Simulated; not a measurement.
**MnSb (zincblende): the equilibrium volume**

At what volume is MnSb (zincblende) free of pressure? The start comes from a prototype table, not from a measured structure.

Program: an electronic-structure code. Level of theory: DFT r²SCAN, scalar-relativistic, plane waves, PAW (the target; the first runs use scalar-relativistic PBE). These are calculated values, not measurements.

1 further run of the same task is left out (it didn't finish). Runs told in other sessions of the task aren't counted.

## (1) The starting structure

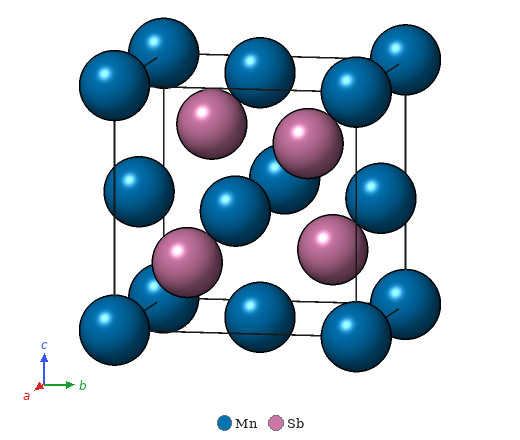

Start, viewed slightly off an axis; manganese blue, antimony pink. Atoms on the faces are drawn again on the opposite ones. The cell drawn here is the conventional one.

Structure file:

```
CELL_PARAMETERS angstrom
0.00000 2.65049 2.65049
2.65049 0.00000 2.65049
2.65049 2.65049 0.00000
ATOMIC_POSITIONS crystal
Mn 0.00000 0.00000 0.00000
Sb 0.25000 0.25000 0.25000
```

Starting moments: Mn 3.50 μB.

## (2) The first run (PBE, 6×6×6 mesh)

input.yaml reads:

```yaml
crystal:
  lattice:
    - [0.0, 2.6504923732, 2.6504923732]
    - [2.6504923732, 0.0, 2.6504923732]
    - [2.6504923732, 2.6504923732, 0.0]
  atoms:
    - { symbol: Mn, position: [0.0, 0.0, 0.0], spin: 3.5 }
    - { symbol: Sb, position: [0.25, 0.25, 0.25] }
basis:
  ecutwfc: 420
  ecutrho_ratio: 4
kpoints:
  mp_grid: { grid: [6, 6, 6] }
hamiltonian:
  xc: pbe
scf:
  occupations: { method: gaussian, width: 0.05 }
output:
  forces: true
  stress: true
  eigenvalues: true
  populations: true
magnetization:
  spin_polarized: true
```

Launch:

```
dft run input.yaml --threads 2 --pin off --max-ram 2662MiB --backend cpu --events-out ev --progress --plain --runs-dir out
```

Output, cut to the lines that bear on the results:

```text
Warning: RAYON_NUM_THREADS=2 ignored (pool sized by the plan → 2); use --threads N
[...]
Pseudopotentials: kind: paw
Pseudopotential: Mn, paw, valence charge 15, recommended cutoff 420 eV (normal), Mn.paw
Pseudopotential: Sb, paw, valence charge 15, recommended cutoff 420 eV (normal), Sb.paw
Functional definition: PBE
[...]
Crystal: 2 atoms, lattice volume = 37.240 Å³
Basis set: ecut = 420 eV, 725 PW (Γ), exchange–correlation on 54×54×54 points (8 copies of the dense FFT grid, shifted against one another)
Bands: 21, of which v1, the nominal top of the filled ones, is band 15 counted from 1 (14 counted from 0)
Symmetry: 24 space group operations
Space group: F-43m (ITA 216), of the structure as read, at distance tolerance 3.3e-5 Å
Magnetic group: BNS 216.74 (UNI 1576), of the structure as read, at distance tolerance 3.3e-5 Å
k-points: 16 of 216 (time reversal used)
[...]
Starting moments: Σ|m| = 3.5 μB on 1 of 2 sites
[...]
SCF iter   1: F=—  HF=-10378.983816 eV  |F-HF|=—  |Δ(HF+E_count)|=         —  Δρ=3.29e-2 (↑3.29e-2 ↓2.53e-2)  dr2=3.39e-1  dr2_m=1.73e-1  M=2.974 μB ∫|m|=3.189 μB  β_m=0.30  ethr=1.11e-3  ⟨swp⟩=1.0  Hψ=3944  notcnv=0
[...]
SCF iter  16: F=-10380.457752 eV  HF=-10380.457752 eV  |F-HF|=2.38e-10  |Δ(HF+E_count)|=  9.20e-10  Δρ=6.11e-7 (↑6.11e-7 ↓3.44e-7)  dr2=2.67e-10  dr2_m=2.07e-11  M=2.525 μB ∫|m|=2.798 μB  ethr=4.50e-11  ⟨swp⟩=5.9  Hψ=2607  notcnv=0
[...]
SCF converged after 16 iterations
Magnetization: 2.5247 μB (16.2624 up, 13.7376 down)
Absolute magnetization: 2.8035 μB (∫|ρ↑−ρ↓|, with the PAW one-centre terms)
Spin contamination: 0.0843 ħ² per cell (⟨S²⟩ above its minimum at these occupations)
Per-site moments (μB) at R_I (Å): [(2.362155642861029, 0.9468499126878435), (-0.05041367682538964, 0.9468499126878435)]
Free energy (F): -10380.457752 eV
[...]
E sigma→0 (E₀):  -10380.456301 eV
Entropy (-TS):   -0.002903 eV (-1.451 meV/atom)
Fermi energy:    14.032161 eV
[...]
--- Forces (eV/Å), atoms counted from 1 ---
  atom   1  Mn     0.00000000    -0.00000000     0.00000000
  atom   2  Sb    -0.00000000     0.00000000    -0.00000000
[...]
--- Stress (GPa, compression-positive) ---
       45.488458       0.000000       0.000000
        0.000000      45.488458      -0.000000
        0.000000      -0.000000      45.488458
  P = ⅓ Tr σ = 45.4885 GPa (454.885 kbar)
--- Band table (eV; the first three rows and the last of 32) ---
  k-point 0 ↑: bands = ["-66.2640", "-35.1052", "-35.1052", "-35.1052", "-14.7128", "-14.7128", "-14.7128", "-14.6545", "-14.6545", "1.7944", "10.4064", "10.4064", "10.4064", "11.8634", "11.8634", "19.5047", "19.5047", "19.5047", "20.7991", "21.2817", "21.2817"]
[...]
--- Löwdin populations: 2 sites ---
  site symbol       q [e]    m [muB]
     0     Mn     14.7385     2.6718
     1     Sb     15.0685    -0.1679
  spilling = 0.006432 (of n_electrons = 30.000000)
```

Wall time 2.6 s (2 threads of Arm Neoverse V2, shared host); peak memory 0.33 GiB.

This gives: volume 18.620 Å³/atom, pressure 45.49 GPa, a metal on this mesh, spin moments in the atoms' spheres Mn 2.36; Sb -0.05 μB.

## (3) Volume 20.854 Å³/atom (PBE, 6×6×6 mesh)

input.yaml reads:

```yaml
crystal:
  lattice:
    - [0.0, 2.752533203, 2.752533203]
    - [2.752533203, 0.0, 2.752533203]
    - [2.752533203, 2.752533203, 0.0]
  atoms:
    - { symbol: Mn, position: [0.0, 0.0, 0.0], spin: 2.6 }
    - { symbol: Sb, position: [0.25, 0.25, 0.25] }
basis:
  ecutwfc: 420
  ecutrho_ratio: 4
kpoints:
  mp_grid: { grid: [6, 6, 6] }
hamiltonian:
  xc: pbe
scf:
  occupations: { method: gaussian, width: 0.05 }
output:
  forces: true
  stress: true
  eigenvalues: true
  populations: true
magnetization:
  spin_polarized: true
```

Launch:

```
dft run input.yaml --threads 2 --pin off --max-ram 2662MiB --backend cpu --events-out ev --progress --plain --runs-dir out
```

Output, cut to the lines that bear on the results:

```text
Warning: RAYON_NUM_THREADS=2 ignored (pool sized by the plan → 2); use --threads N
[...]
[... 4 set-up lines as earlier in the session ...]
[...]
Crystal: 2 atoms, lattice volume = 41.709 Å³
Basis set: ecut = 420 eV, 869 PW (Γ), exchange–correlation on 54×54×54 points (8 copies of the dense FFT grid, shifted against one another)
Bands: 21, of which v1, the nominal top of the filled ones, is band 15 counted from 1 (14 counted from 0)
[... 1 set-up line as earlier in the session ...]
Space group: F-43m (ITA 216), of the structure as read, at distance tolerance 3.5e-5 Å
Magnetic group: BNS 216.74 (UNI 1576), of the structure as read, at distance tolerance 3.5e-5 Å
k-points: 16 of 216 (time reversal used)
[...]
Absolute magnetization: 3.2662 μB (∫|ρ↑−ρ↓|, with the PAW one-centre terms)
Spin contamination: 0.1150 ħ² per cell (⟨S²⟩ above its minimum at these occupations)
Per-site moments (μB) at R_I (Å): [(2.783093030920218, 0.9833025174052367), (-0.07187885616187001, 0.9833025174052367)]
Free energy (F): -10381.421887 eV
[...]
E sigma→0 (E₀):  -10381.420277 eV
Entropy (-TS):   -0.003220 eV (-1.610 meV/atom)
Fermi energy:    12.199218 eV
[...]
--- Forces (eV/Å), atoms counted from 1 ---
  atom   1  Mn     0.00000000    -0.00000000     0.00000000
  atom   2  Sb    -0.00000000    -0.00000000     0.00000000
[...]
--- Stress (GPa, compression-positive) ---
       26.348722      -0.000000       0.000000
        0.000000      26.348722      -0.000000
        0.000000      -0.000000      26.348722
  P = ⅓ Tr σ = 26.3487 GPa (263.487 kbar)
--- Band table (eV; the first three rows and the last of 32) ---
[... band rows left out ...]
[...]
--- Löwdin populations: 2 sites ---
  site symbol       q [e]    m [muB]
     0     Mn     14.5737     3.1077
     1     Sb     15.2422    -0.1925
  spilling = 0.006136 (of n_electrons = 30.000000)
```

Wall time 2.5 s (2 threads of Arm Neoverse V2, shared host); peak memory 0.33 GiB.

Result: volume 20.854 Å³/atom, pressure 26.35 GPa, a metal on this mesh, spin moments in the atoms' spheres Mn 2.78; Sb -0.07 μB.

## (4) Volume 23.357 Å³/atom (PBE, 6×6×6 mesh)

input.yaml reads:

```yaml
crystal:
  lattice:
    - [0.0, 2.8585024843, 2.8585024843]
    - [2.8585024843, 0.0, 2.8585024843]
    - [2.8585024843, 2.8585024843, 0.0]
  atoms:
    - { symbol: Mn, position: [0.0, 0.0, 0.0], spin: 3.06 }
    - { symbol: Sb, position: [0.25, 0.25, 0.25] }
basis:
  ecutwfc: 420
  ecutrho_ratio: 4
kpoints:
  mp_grid: { grid: [6, 6, 6] }
hamiltonian:
  xc: pbe
scf:
  occupations: { method: gaussian, width: 0.05 }
output:
  forces: true
  stress: true
  eigenvalues: true
  populations: true
magnetization:
  spin_polarized: true
```

Launch:

```
dft run input.yaml --threads 2 --pin off --max-ram 2662MiB --backend cpu --events-out ev --progress --plain --runs-dir out
```

Output, cut to the lines that bear on the results:

```text
Warning: RAYON_NUM_THREADS=2 ignored (pool sized by the plan → 2); use --threads N
[...]
[... 4 set-up lines as earlier in the session ...]
[...]
Crystal: 2 atoms, lattice volume = 46.714 Å³
Basis set: ecut = 420 eV, 941 PW (Γ), exchange–correlation on 60×60×60 points (8 copies of the dense FFT grid, shifted against one another)
Bands: 21, of which v1, the nominal top of the filled ones, is band 15 counted from 1 (14 counted from 0)
[... 1 set-up line as earlier in the session ...]
Space group: F-43m (ITA 216), of the structure as read, at distance tolerance 3.6e-5 Å
Magnetic group: BNS 216.74 (UNI 1576), of the structure as read, at distance tolerance 3.6e-5 Å
k-points: 16 of 216 (time reversal used)
[...]
Absolute magnetization: 3.6207 μB (∫|ρ↑−ρ↓|, with the PAW one-centre terms)
Spin contamination: 0.1449 ħ² per cell (⟨S²⟩ above its minimum at these occupations)
Per-site moments (μB) at R_I (Å): [(3.1110265487542486, 1.0211585043762008), (-0.09875662826785121, 1.0211585043762008)]
Free energy (F): -10382.012619 eV
[...]
E sigma→0 (E₀):  -10382.011776 eV
Entropy (-TS):   -0.001687 eV (-0.843 meV/atom)
Fermi energy:    10.537952 eV
[...]
--- Forces (eV/Å), atoms counted from 1 ---
  atom   1  Mn     0.00000000    -0.00000000    -0.00000000
  atom   2  Sb    -0.00000000     0.00000000     0.00000000
[...]
--- Stress (GPa, compression-positive) ---
       13.007171       0.000000       0.000000
        0.000000      13.007171      -0.000000
       -0.000000      -0.000000      13.007171
  P = ⅓ Tr σ = 13.0072 GPa (130.072 kbar)
--- Band table (eV; the first three rows and the last of 32) ---
[... band rows left out ...]
[...]
--- Löwdin populations: 2 sites ---
  site symbol       q [e]    m [muB]
     0     Mn     14.4443     3.4319
     1     Sb     15.3855    -0.2263
  spilling = 0.005673 (of n_electrons = 30.000000)
```

Run time: 2.5 s. Hardware: 2 threads of Arm Neoverse V2, shared host; peak memory 0.34 GiB.

Read off: volume 23.357 Å³/atom, pressure 13.01 GPa, no gap, spin moments in the atoms' spheres Mn 3.11; Sb -0.10 μB.

## (5) Stepping to 26.160 Å³/atom (PBE, 6×6×6 mesh)

input.yaml reads:

```yaml
crystal:
  lattice:
    - [0.0, 2.968551458, 2.968551458]
    - [2.968551458, 0.0, 2.968551458]
    - [2.968551458, 2.968551458, 0.0]
  atoms:
    - { symbol: Mn, position: [0.0, 0.0, 0.0], spin: 3.42 }
    - { symbol: Sb, position: [0.25, 0.25, 0.25] }
basis:
  ecutwfc: 420
  ecutrho_ratio: 4
kpoints:
  mp_grid: { grid: [6, 6, 6] }
hamiltonian:
  xc: pbe
scf:
  occupations: { method: gaussian, width: 0.05 }
output:
  forces: true
  stress: true
  eigenvalues: true
  populations: true
magnetization:
  spin_polarized: true
```

Launch:

```
dft run input.yaml --threads 2 --pin off --max-ram 2662MiB --backend cpu --events-out ev --progress --plain --runs-dir out
```

Output, cut to the lines that bear on the results:

```text
Warning: RAYON_NUM_THREADS=2 ignored (pool sized by the plan → 2); use --threads N
[...]
[... 4 set-up lines as earlier in the session ...]
[...]
Crystal: 2 atoms, lattice volume = 52.320 Å³
Basis set: ecut = 420 eV, 965 PW (Γ), exchange–correlation on 60×60×60 points (8 copies of the dense FFT grid, shifted against one another)
Bands: 21, of which v1, the nominal top of the filled ones, is band 15 counted from 1 (14 counted from 0)
[... 1 set-up line as earlier in the session ...]
Space group: F-43m (ITA 216), of the structure as read, at distance tolerance 3.7e-5 Å
Magnetic group: BNS 216.74 (UNI 1576), of the structure as read, at distance tolerance 3.7e-5 Å
k-points: 16 of 216 (time reversal used)
[...]
Absolute magnetization: 4.1463 μB (∫|ρ↑−ρ↓|, with the PAW one-centre terms)
Spin contamination: 0.1797 ħ² per cell (⟨S²⟩ above its minimum at these occupations)
Per-site moments (μB) at R_I (Å): [(3.580132790988246, 1.0604719022161002), (-0.11286548443643217, 1.0604719022161002)]
Free energy (F): -10382.327790 eV
[...]
E sigma→0 (E₀):  -10382.326248 eV
Entropy (-TS):   -0.003083 eV (-1.541 meV/atom)
Fermi energy:    9.012631 eV
[...]
--- Forces (eV/Å), atoms counted from 1 ---
  atom   1  Mn     0.00000000    -0.00000000    -0.00000000
  atom   2  Sb    -0.00000000     0.00000000     0.00000000
[...]
--- Stress (GPa, compression-positive) ---
        5.859981       0.000000       0.000000
        0.000000       5.859981      -0.000000
        0.000000      -0.000000       5.859981
  P = ⅓ Tr σ = 5.8600 GPa (58.600 kbar)
--- Band table (eV; the first three rows and the last of 32) ---
[... band rows left out ...]
[...]
--- Löwdin populations: 2 sites ---
  site symbol       q [e]    m [muB]
     0     Mn     14.2862     3.9071
     1     Sb     15.5624    -0.2128
  spilling = 0.005048 (of n_electrons = 30.000000)
```

It took 2.7 s on 2 threads of Arm Neoverse V2, shared host; peak memory 0.34 GiB.

Read off: volume 26.160 Å³/atom, pressure 5.86 GPa, metallic, spin moments in the atoms' spheres Mn 3.58; Sb -0.11 μB.

## (6) Volume 29.299 Å³/atom (PBE, 6×6×6 mesh)

input.yaml reads:

```yaml
crystal:
  lattice:
    - [0.0, 3.0828371873, 3.0828371873]
    - [3.0828371873, 0.0, 3.0828371873]
    - [3.0828371873, 3.0828371873, 0.0]
  atoms:
    - { symbol: Mn, position: [0.0, 0.0, 0.0], spin: 3.94 }
    - { symbol: Sb, position: [0.25, 0.25, 0.25] }
basis:
  ecutwfc: 420
  ecutrho_ratio: 4
kpoints:
  mp_grid: { grid: [6, 6, 6] }
hamiltonian:
  xc: pbe
scf:
  occupations: { method: gaussian, width: 0.05 }
output:
  forces: true
  stress: true
  eigenvalues: true
  populations: true
magnetization:
  spin_polarized: true
```

Launch:

```
dft run input.yaml --threads 2 --pin off --max-ram 2662MiB --backend cpu --events-out ev --progress --plain --runs-dir out
```

Output, cut to the lines that bear on the results:

```text
Warning: RAYON_NUM_THREADS=2 ignored (pool sized by the plan → 2); use --threads N
[...]
[... 4 set-up lines as earlier in the session ...]
[...]
Crystal: 2 atoms, lattice volume = 58.598 Å³
Basis set: ecut = 420 eV, 1139 PW (Γ), exchange–correlation on 60×60×60 points (8 copies of the dense FFT grid, shifted against one another)
Bands: 21, of which v1, the nominal top of the filled ones, is band 15 counted from 1 (14 counted from 0)
[... 1 set-up line as earlier in the session ...]
Space group: F-43m (ITA 216), of the structure as read, at distance tolerance 3.9e-5 Å
Magnetic group: BNS 216.74 (UNI 1576), of the structure as read, at distance tolerance 3.9e-5 Å
k-points: 16 of 216 (time reversal used)
[...]
Absolute magnetization: 4.4620 μB (∫|ρ↑−ρ↓|, with the PAW one-centre terms)
Spin contamination: 0.2160 ħ² per cell (⟨S²⟩ above its minimum at these occupations)
Per-site moments (μB) at R_I (Å): [(3.864391712806608, 1.101298819472431), (-0.1396352567833141, 1.101298819472431)]
Free energy (F): -10382.447492 eV
[...]
E sigma→0 (E₀):  -10382.446623 eV
Entropy (-TS):   -0.001739 eV (-0.870 meV/atom)
Fermi energy:    7.645777 eV
[...]
--- Forces (eV/Å), atoms counted from 1 ---
  atom   1  Mn     0.00000000    -0.00000000    -0.00000000
  atom   2  Sb    -0.00000000     0.00000000    -0.00000000
[...]
--- Stress (GPa, compression-positive) ---
        0.307773       0.000000       0.000000
       -0.000000       0.307773      -0.000000
        0.000000      -0.000000       0.307773
  P = ⅓ Tr σ = 0.3078 GPa (3.078 kbar)
--- Band table (eV; the first three rows and the last of 32) ---
[... band rows left out ...]
[...]
--- Löwdin populations: 2 sites ---
  site symbol       q [e]    m [muB]
     0     Mn     14.1978     4.1755
     1     Sb     15.6657    -0.2496
  spilling = 0.004549 (of n_electrons = 30.000000)
```

Run time: 2.6 s. Hardware: 2 threads of Arm Neoverse V2, shared host; peak memory 0.35 GiB.

This gives: volume 29.299 Å³/atom, pressure 0.31 GPa, no gap, spin moments in the atoms' spheres Mn 3.86; Sb -0.14 μB.

## (7) Volume 29.545 Å³/atom (PBE, 6×6×6 mesh)

input.yaml reads:

```yaml
crystal:
  lattice:
    - [0.0, 3.0914294714, 3.0914294714]
    - [3.0914294714, 0.0, 3.0914294714]
    - [3.0914294714, 3.0914294714, 0.0]
  atoms:
    - { symbol: Mn, position: [0.0, 0.0, 0.0], spin: 4.25 }
    - { symbol: Sb, position: [0.25, 0.25, 0.25] }
basis:
  ecutwfc: 420
  ecutrho_ratio: 4
kpoints:
  mp_grid: { grid: [6, 6, 6] }
hamiltonian:
  xc: pbe
scf:
  occupations: { method: gaussian, width: 0.05 }
output:
  forces: true
  stress: true
  eigenvalues: true
  populations: true
magnetization:
  spin_polarized: true
```

Launch:

```
dft run input.yaml --threads 2 --pin off --max-ram 2662MiB --backend cpu --events-out ev --progress --plain --runs-dir out
```

Output, cut to the lines that bear on the results:

```text
Warning: RAYON_NUM_THREADS=2 ignored (pool sized by the plan → 2); use --threads N
[...]
[... 4 set-up lines as earlier in the session ...]
[...]
Crystal: 2 atoms, lattice volume = 59.089 Å³
Basis set: ecut = 420 eV, 1139 PW (Γ), exchange–correlation on 60×60×60 points (8 copies of the dense FFT grid, shifted against one another)
Bands: 22, of which v1, the nominal top of the filled ones, is band 15 counted from 1 (14 counted from 0)
[... 2 set-up lines as earlier in the session ...]
Magnetic group: BNS 216.74 (UNI 1576), of the structure as read, at distance tolerance 3.9e-5 Å
k-points: 16 of 216 (time reversal used)
[...]
Absolute magnetization: 4.4749 μB (∫|ρ↑−ρ↓|, with the PAW one-centre terms)
Spin contamination: 0.2205 ħ² per cell (⟨S²⟩ above its minimum at these occupations)
Per-site moments (μB) at R_I (Å): [(3.875784444614515, 1.1043682881991232), (-0.14332644661117883, 1.1043682881991232)]
Free energy (F): -10382.447799 eV
[...]
E sigma→0 (E₀):  -10382.446924 eV
Entropy (-TS):   -0.001750 eV (-0.875 meV/atom)
Fermi energy:    7.541234 eV
[...]
--- Forces (eV/Å), atoms counted from 1 ---
  atom   1  Mn     0.00000000    -0.00000000    -0.00000000
  atom   2  Sb    -0.00000000     0.00000000     0.00000000
[...]
--- Stress (GPa, compression-positive) ---
       -0.075509      -0.000000       0.000000
       -0.000000      -0.075509      -0.000000
        0.000000      -0.000000      -0.075509
  P = ⅓ Tr σ = -0.0755 GPa (-0.755 kbar)
--- Band table (eV; the first three rows and the last of 32) ---
[... band rows left out ...]
[...]
--- Löwdin populations: 2 sites ---
  site symbol       q [e]    m [muB]
     0     Mn     14.1952     4.1849
     1     Sb     15.6687    -0.2582
  spilling = 0.004535 (of n_electrons = 30.000000)
```

It took 2.6 s on 2 threads of Arm Neoverse V2, shared host; peak memory 0.35 GiB.

This gives: volume 29.545 Å³/atom, pressure -0.08 GPa, no gap, spin moments in the atoms' spheres Mn 3.88; Sb -0.14 μB.

## (8) First run at r²SCAN

input.yaml, as its differences from that of step 7:

```diff
@@ -6,11 +6,11 @@
   atoms:
-    - { symbol: Mn, position: [0.0, 0.0, 0.0], spin: 4.25 }
+    - { symbol: Mn, position: [0.0, 0.0, 0.0], spin: 3.5 }
     - { symbol: Sb, position: [0.25, 0.25, 0.25] }
 basis:
-  ecutwfc: 420
+  ecutwfc: 500
   ecutrho_ratio: 4
 kpoints:
-  mp_grid: { grid: [6, 6, 6] }
+  mp_grid: { grid: [10, 10, 10] }
 hamiltonian:
-  xc: pbe
+  xc: r2scan
 scf:
```

Launch:

```
dft run input.yaml --threads 2 --pin off --max-ram 2662MiB --backend cpu --events-out ev --progress --plain --runs-dir out
```

Output, cut to the lines that bear on the results:

```text
Warning: RAYON_NUM_THREADS=2 ignored (pool sized by the plan → 2); use --threads N
[...]
[... 1 set-up line as earlier in the session ...]
Pseudopotential: Mn, paw, valence charge 15, recommended cutoff 500 eV (meta_gga), Mn.paw
Pseudopotential: Sb, paw, valence charge 15, recommended cutoff 500 eV (meta_gga), Sb.paw
Functional definition: r2SCAN
[...]
Crystal: 2 atoms, lattice volume = 59.089 Å³
Basis set: ecut = 500 eV, 1459 PW (Γ), exchange–correlation on 128×128×128 points (64 copies of the dense FFT grid, shifted against one another)
Bands: 21, of which v1, the nominal top of the filled ones, is band 15 counted from 1 (14 counted from 0)
[... 2 set-up lines as earlier in the session ...]
Magnetic group: BNS 216.74 (UNI 1576), of the structure as read, at distance tolerance 3.9e-5 Å
k-points: 47 of 1000 (time reversal used)
[...]
Absolute magnetization: 4.8343 μB (∫|ρ↑−ρ↓|, with the PAW one-centre terms)
Spin contamination: 0.3704 ħ² per cell (⟨S²⟩ above its minimum at these occupations)
Per-site moments (μB) at R_I (Å): [(4.1063858181468325, 1.1043682881991232), (-0.2314476371534645, 1.1043682881991232)]
Free energy (F): -10402.950377 eV
[...]
E sigma→0 (E₀):  -10402.949787 eV
Entropy (-TS):   -0.001180 eV (-0.590 meV/atom)
Fermi energy:    7.264265 eV
[...]
--- Forces (eV/Å), atoms counted from 1 ---
  atom   1  Mn     0.00000000    -0.00000000     0.00000000
  atom   2  Sb    -0.00000000     0.00000000    -0.00000000
[...]
--- Stress (GPa, compression-positive) ---
        0.397134      -0.000000      -0.000000
        0.000000       0.397134      -0.000000
        0.000000      -0.000000       0.397134
  P = ⅓ Tr σ = 0.3971 GPa (3.971 kbar)
--- Band table (eV; the first three rows and the last of 94) ---
[... band rows left out ...]
[...]
--- Löwdin populations: 2 sites ---
  site symbol       q [e]    m [muB]
     0     Mn     14.0870     4.4144
     1     Sb     15.7773    -0.4792
  spilling = 0.004524 (of n_electrons = 30.000000)
```

Wall time 26 s (2 threads of Arm Neoverse V2, shared host); peak memory 0.58 GiB.

In short: volume 29.545 Å³/atom, pressure 0.40 GPa, a metal on this mesh, spin moments in the atoms' spheres Mn 4.11; Sb -0.23 μB.

[end of part 1 of 2]
